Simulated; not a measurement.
WH$_{6}$O$_{2}$: geometry relaxation (part 1 of 2)

- system: WH$_{6}$O$_{2}$
- method: RKS B3LYP-D4/def2-SVP

The input holds or restrains some coordinates. It belongs to a series of runs on one base structure; here: pulled along the bonds that form and break, towards end A. Figures and captions count atoms from 1; the log counts them from 0 in places.

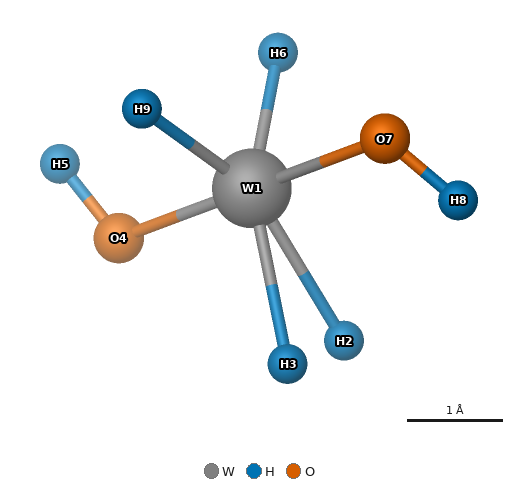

*The structure as given in the input (ball-and-stick view, seen at a tilt; atoms are numbered from 1 in the order of the input). Sticks mark near contacts.*

Bond lengths as drawn: H–O 1.01 Å, H–W 1.72 to 1.92 Å and O–W 1.94 Å.

Input
```yaml
crystal:
  periodic: [false, false, false]
  atoms:
    - { symbol: W, position_ang: [0.0, 0.0, 0.0] }
    - { symbol: H, position_ang: [0.9528, 0.0, 1.6669] }
    - { symbol: H, position_ang: [1.6669, 0.0, 0.9528] }
    - { symbol: O, position_ang: [0.0, 1.94, 0.0] }
    - { symbol: H, position_ang: [-0.6343, 2.2771, -0.71] }
    - { symbol: H, position_ang: [-1.72, 0.0, 0.0] }
    - { symbol: O, position_ang: [0.0, -1.94, 0.0] }
    - { symbol: H, position_ang: [0.3816, -2.2771, 0.8723] }
    - { symbol: H, position_ang: [0.0, 0.0, -1.72] }
basis:
  gaussian: { orbitals: def2-SVP }
hamiltonian:
  xc: b3lyp
  dispersion: d4
relax:
  f_tol: 0.15
  max_steps: 25
  restrain:
    - { distance: [1, 2], at: 1.86, k: 30.0 }
    - { distance: [0, 1], at: 1.72, k: 30.0 }
    - { distance: [0, 2], at: 1.72, k: 30.0 }
output:
  orbitals: {}
```

Run on 2 threads of Arm Neoverse V2, 24 GiB of memory available, shared host.

Launch command:
```bash
dft run input.yaml --threads 2 --pin off --max-ram 3072MiB --backend cpu --events-out ev --progress --plain --runs-dir out
```

Log
```
The last accepted step is kept in [file] (removed where the run ends without a failure and the disk answers)
Engine: dft, aarch64-unknown-linux-gnu
Functional definition: B3LYP
  parameter a0 = 0.2
  parameter ax = 0.72
  parameter ac = 0.81
  exchange = (1 - a0 - ax)*slater_x + ax*b88_x + a0*exact_x
  correlation = (1 - ac)*vwn_rpa_c + ac*lyp_c
967 factors; integrals over basis functions are off by at most 3.0e-4 eV
mean field evaluation 1: about -6003.4672 eV, gradient 6.7e1 eV
mean field evaluation 2: about -5930.8543 eV, gradient 1.9e2 eV
mean field evaluation 4: about -6011.2265 eV, gradient 1.5e1 eV
mean field evaluation 8: about -6011.8109 eV, gradient 1.4e-1 eV
mean field evaluation 16: about -6011.8516 eV, gradient 3.5e-3 eV
mean field evaluation 32: about -6011.0629 eV, gradient 8.6e0 eV
mean field -6011.85162981 eV, -220.9314724160 hartree, gradient 4.0e-5 eV, S^2 0.000000; 3 other end points of the search recorded, 0 dependent functions left out
the calculation of the forces begins
reference -6011.85193025 eV, -220.9314834572 hartree; 18, 18 occupied and 72, 72 virtual orbitals, 967 factors
relax step   1: F+E_penalty+E_count = -6012.10194985 eV  Δ(F+E_penalty+E_count) = +0.000e0 eV  max|allowed force component| = 3.073e0 eV/Å  E_restraint = 12.04025589 eV  max|allowed force component, restraints' pulls added| = 1.813e1 eV/Å  Δτ_max = 0.0000 Å  (82 SCF iters, accepted)
  distance H 1 - H 2 = 1.0099 Å
  distance W 0 - H 1 = 1.9200 Å
  distance W 0 - H 2 = 1.9200 Å
these checks for a lower state are left out or cut short: starts, cluster_reference, orbital_swaps, neighbouring_geometries, increment
967 factors; integrals over basis functions are off by at most 4.1e-4 eV
mean field -6011.25832797 eV, -220.9096689758 hartree, gradient 1.2e-5 eV, S^2 0.000000; 0 other end points of the search recorded, 0 dependent functions left out
[... from here on the field's lines of each further geometry are left out, up to the last ...]
relax step   2: F+E_penalty+E_count = -6011.50879233 eV  Δ(F+E_penalty+E_count) = +5.932e-1 eV  max|allowed force component| = 3.847e0 eV/Å  E_restraint = 4.20367596 eV  max|allowed force component, restraints' pulls added| = 1.266e1 eV/Å  Δτ_max = 0.1944 Å  (63 SCF iters, accepted)
relax step   3: F+E_penalty+E_count = -6012.25056524 eV  Δ(F+E_penalty+E_count) = -7.418e-1 eV  max|allowed force component| = 2.129e0 eV/Å  E_restraint = 0.99766076 eV  max|allowed force component, restraints' pulls added| = 6.734e0 eV/Å  Δτ_max = 0.1948 Å  (45 SCF iters, accepted)
relax step   4: F+E_penalty+E_count = -6013.04278797 eV  Δ(F+E_penalty+E_count) = -7.922e-1 eV  max|allowed force component| = 1.924e0 eV/Å  E_restraint = 0.11565962 eV  max|allowed force component, restraints' pulls added| = 2.157e0 eV/Å  Δτ_max = 0.1981 Å  (41 SCF iters, accepted)
relax step   5: F+E_penalty+E_count = -6013.95657279 eV  Δ(F+E_penalty+E_count) = -9.138e-1 eV  max|allowed force component| = 1.118e0 eV/Å  E_restraint = 0.03507739 eV  max|allowed force component, restraints' pulls added| = 1.592e0 eV/Å  Δτ_max = 0.1949 Å  (40 SCF iters, accepted)
relax step   6: F+E_penalty+E_count = -6014.48205367 eV  Δ(F+E_penalty+E_count) = -5.255e-1 eV  max|allowed force component| = 6.155e-1 eV/Å  E_restraint = 0.02223982 eV  max|allowed force component, restraints' pulls added| = 1.392e0 eV/Å  Δτ_max = 0.1931 Å  (38 SCF iters, accepted)
relax step   7: F+E_penalty+E_count = -6014.61057217 eV  Δ(F+E_penalty+E_count) = -1.285e-1 eV  max|allowed force component| = 6.945e-1 eV/Å  E_restraint = 0.00328195 eV  max|allowed force component, restraints' pulls added| = 6.945e-1 eV/Å  Δτ_max = 0.1949 Å  (33 SCF iters, accepted)
relax step   8: F+E_penalty+E_count = -6014.71305854 eV  Δ(F+E_penalty+E_count) = -1.025e-1 eV  max|allowed force component| = 9.794e-1 eV/Å  E_restraint = 0.00456302 eV  max|allowed force component, restraints' pulls added| = 9.794e-1 eV/Å  Δτ_max = 0.1952 Å  (38 SCF iters, accepted)
relax step   9: F+E_penalty+E_count = -6014.77997572 eV  Δ(F+E_penalty+E_count) = -6.692e-2 eV  max|allowed force component| = 1.099e0 eV/Å  E_restraint = 0.00484353 eV  max|allowed force component, restraints' pulls added| = 1.099e0 eV/Å  Δτ_max = 0.1951 Å  (33 SCF iters, accepted)
relax step  10: F+E_penalty+E_count = -6014.92044348 eV  Δ(F+E_penalty+E_count) = -1.405e-1 eV  max|allowed force component| = 5.497e-1 eV/Å  E_restraint = 0.00496755 eV  max|allowed force component, restraints' pulls added| = 5.497e-1 eV/Å  Δτ_max = 0.2000 Å  (38 SCF iters, accepted)
relax step  11: F+E_penalty+E_count = -6015.02477086 eV  Δ(F+E_penalty+E_count) = -1.043e-1 eV  max|allowed force component| = 4.205e-1 eV/Å  E_restraint = 0.00503888 eV  max|allowed force component, restraints' pulls added| = 4.205e-1 eV/Å  Δτ_max = 0.2000 Å  (33 SCF iters, accepted)
relax step  12: F+E_penalty+E_count = -6015.06500924 eV  Δ(F+E_penalty+E_count) = -4.024e-2 eV  max|allowed force component| = 3.822e-1 eV/Å  E_restraint = 0.00353765 eV  max|allowed force component, restraints' pulls added| = 4.390e-1 eV/Å  Δτ_max = 0.1999 Å  (33 SCF iters, accepted)
relax step  13: F+E_penalty+E_count = -6014.95778290 eV  Δ(F+E_penalty+E_count) = +1.072e-1 eV  max|allowed force component| = 1.760e0 eV/Å  E_restraint = 0.00312294 eV  max|allowed force component, restraints' pulls added| = 1.479e0 eV/Å  Δτ_max = 0.1819 Å  (37 SCF iters, rejected (line search))
relax step  14: F+E_penalty+E_count = -6015.10057331 eV  Δ(F+E_penalty+E_count) = -3.556e-2 eV  max|allowed force component| = 3.099e-1 eV/Å  E_restraint = 0.00262345 eV  max|allowed force component, restraints' pulls added| = 1.640e-1 eV/Å  Δτ_max = 0.0903 Å  (32 SCF iters, accepted)
relax step  15: F+E_penalty+E_count = -6015.11445148 eV  Δ(F+E_penalty+E_count) = -1.388e-2 eV  max|allowed force component| = 4.325e-1 eV/Å  E_restraint = 0.00279336 eV  max|allowed force component, restraints' pulls added| = 4.325e-1 eV/Å  Δτ_max = 0.1000 Å  (31 SCF iters, accepted)
relax step  16: F+E_penalty+E_count = -6015.12094234 eV  Δ(F+E_penalty+E_count) = -6.491e-3 eV  max|allowed force component| = 2.793e-1 eV/Å  E_restraint = 0.00282541 eV  max|allowed force component, restraints' pulls added| = 2.584e-1 eV/Å  Δτ_max = 0.1016 Å  (33 SCF iters, accepted)
the calculation of the forces begins
reference -6014.86784436 eV, -221.0423162565 hartree; 18, 18 occupied and 72, 72 virtual orbitals, 967 factors
relax step  17: F+E_penalty+E_count = -6015.12307405 eV  Δ(F+E_penalty+E_count) = -2.132e-3 eV  max|allowed force component| = 2.772e-1 eV/Å  E_restraint = 0.00273791 eV  max|allowed force component, restraints' pulls added| = 1.407e-1 eV/Å  Δτ_max = 0.0502 Å  (34 SCF iters, accepted)
  distance H 1 - H 2 = 1.8641 Å
  distance W 0 - H 1 = 1.7088 Å
  distance W 0 - H 2 = 1.7264 Å
```

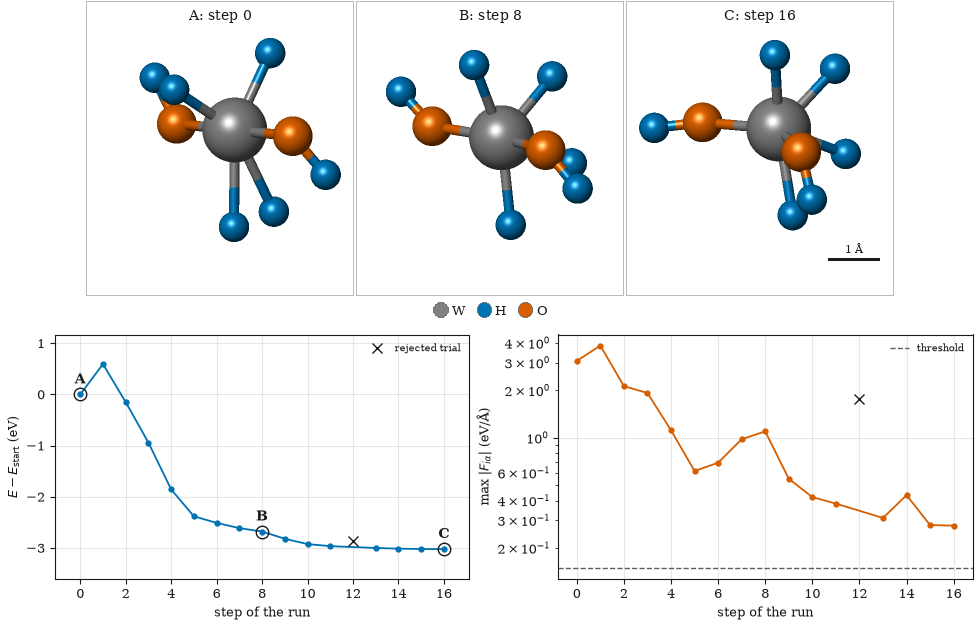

*Frames of the restrained relaxation (ball-and-stick view, seen at a tilt) above the curves, on which the letters mark them (the first geometry is step 0 here and step 1 in the log).*

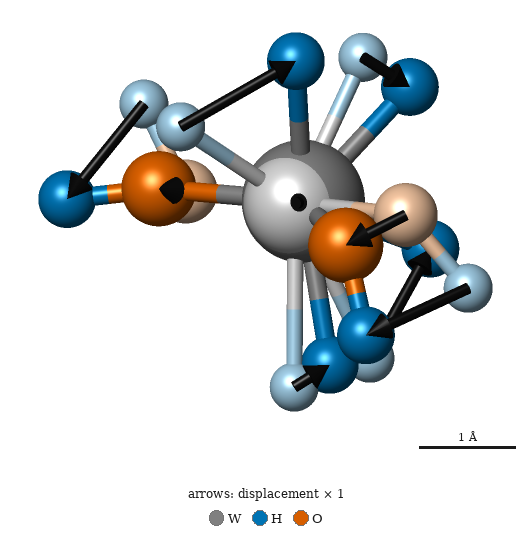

*Start (faint) and end (solid) with the displacements as black arrows, at true length (ball-and-stick view, seen at a tilt). The two geometries are laid on each other by the best rigid fit.*

Over 16 geometry steps the energy falls by 3.021 eV. The largest force component goes from 3.1 to 0.28 eV/Å. The line search rejected the trial step at point 12 (counted from 0) and went back. H9 moves most after the best rigid fit: 1.39 Å. Largest moves by element: H 1.39 Å, O 0.71 Å, W 0.19 Å. Distances before and after: W1–H2 1.920 → 1.709 Å, W1–H3 1.920 → 1.726 Å, W1–O4 1.940 → 1.843 Å, O4–H5 1.010 → 0.968 Å. Among the angles that change: H2–W1–H6 119.8° → 62.8°, O4–W1–O7 180.0° → 138.1°, W1–O4–H5 109.5° → 149.9°. (Atoms are counted from 1 in the order of the input.)

```
967 factors; integrals over basis functions are off by at most 7.3e-4 eV
mean field -6014.86754365 eV, -221.0423052054 hartree, gradient 5.9e-6 eV, S^2 0.000000; 1 other end points of the search recorded, 0 dependent functions left out
the calculation of the forces begins
reference -6014.86784436 eV, -221.0423162565 hartree; 18, 18 occupied and 72, 72 virtual orbitals, 967 factors
Total energy: -6015.12337476 eV, -221.0517068256 hartree
Atom 0 at    -0.088834     0.087103     0.138259 Å, force    -0.175803     0.162540     0.147659 eV/Å
Atom 1 at    -0.391172     0.057397     1.819863 Å, force     0.022765     0.008612    -0.277188 eV/Å
Atom 2 at     1.317448    -0.163182     1.107821 Å, force     0.174837    -0.066770     0.115706 eV/Å
Atom 3 at     0.151440     1.830898    -0.408662 Å, force     0.023814     0.066746    -0.062548 eV/Å
Atom 4 at     0.599871     2.477975    -0.972263 Å, force    -0.070921    -0.135133     0.095391 eV/Å
Atom 5 at    -1.691722    -0.129297     0.632930 Å, force     0.030717     0.007832    -0.035548 eV/Å
Atom 6 at     0.557960    -1.671373    -0.337152 Å, force     0.088742    -0.075975     0.125496 eV/Å
Atom 7 at     1.337660    -1.946809     0.169045 Å, force    -0.113108     0.061267    -0.133163 eV/Å
Atom 8 at    -1.145650    -0.542712    -1.087841 Å, force     0.018957    -0.029118     0.024195 eV/Å
Dipole moment:     0.443555     0.563930    -0.188395 e Å
```

Trajectory as extended XYZ (Å, eV, eV/Å), 12 of the 17 frames kept, from step=1 to step=17
```
9
Properties=species:S:1:pos:R:3:forces:R:3 step=1 energy=-6012.10195
W     0.0000    0.0000    0.0000   -1.4600   0.4650  -3.0076
H     0.9528    0.0000    1.6669    2.8822  -0.0213  -0.6184
H     1.6669    0.0000    0.9528   -1.6216  -0.0056   3.0731
O     0.0000    1.9400    0.0000   -0.7261  -1.0693  -1.0512
H    -0.6343    2.2771   -0.7100    1.0479  -0.2489   1.2381
H    -1.7200    0.0000    0.0000    0.4084   0.0720  -0.3939
O     0.0000   -1.9400    0.0000    1.4499   0.8420   2.1411
H     0.3816   -2.2771    0.8723   -0.8045  -0.0208  -1.5431
H     0.0000    0.0000   -1.7200   -1.1761  -0.0130   0.1618
```
